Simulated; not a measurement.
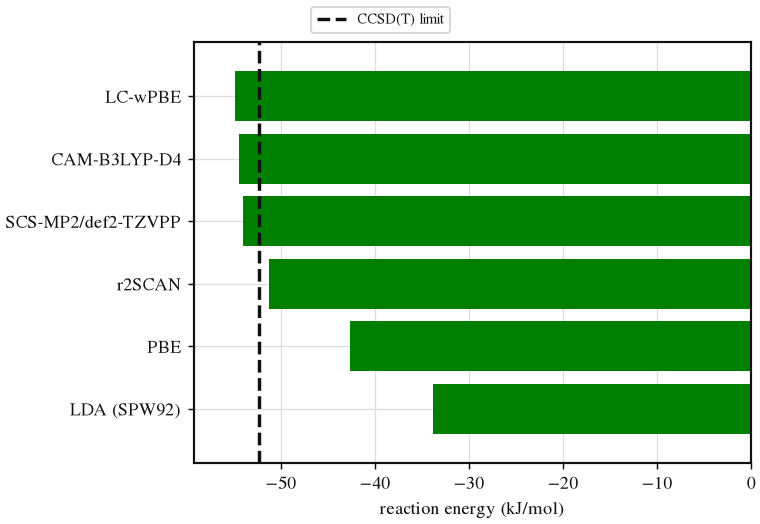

Electronic reaction energy of C₂H₆ClInO (C[CH2][In]([OH])[Cl]) + SiH₄O (O[SiH3]) → InSiH₄O₂Cl ([OH][In]([Cl])[O][SiH3]) + C₂H₆ (CC) (SMILES in brackets) at several levels (functionals in def2-TZVPP unless a basis is named), isolated molecules at PBE0-D4 triple-zeta geometries, minima by their frequencies, no zero-point or thermal terms. The line is frozen-core CCSD(T) at the basis limit (MP2 extrapolated from triple and quadruple zeta, plus CCSD(T) less MP2 in a smaller set). No dispersion term is added to LC-wPBE, r2SCAN and PBE. The distance of SCS-MP2/def2-TZVPP to the limit includes basis error. Core potentials past Kr.

What do zero-point energy and temperature add?

Answer. Zero-point change 1.8 kJ/mol; at 298.15 K and 1 bar the CCSD(T) limit plus thermal terms gives an enthalpy of reaction of −50.4 and a free energy of −45.1 kJ/mol (harmonic PBE0-D4 modes, ideal gas).

Which level comes closest to the line (CCSD(T) limit), and which misses most?

Answer. Closest r2SCAN (−51.3 kJ/mol), against −52.3 kJ/mol; farthest LDA (SPW92) (−33.8 kJ/mol).

Note: outer-core shells are correlated without core-valence functions, which makes the correlated values less sure; spin-orbit coupling is left out, and with In it can shift these values; one conformer of each flexible molecule.
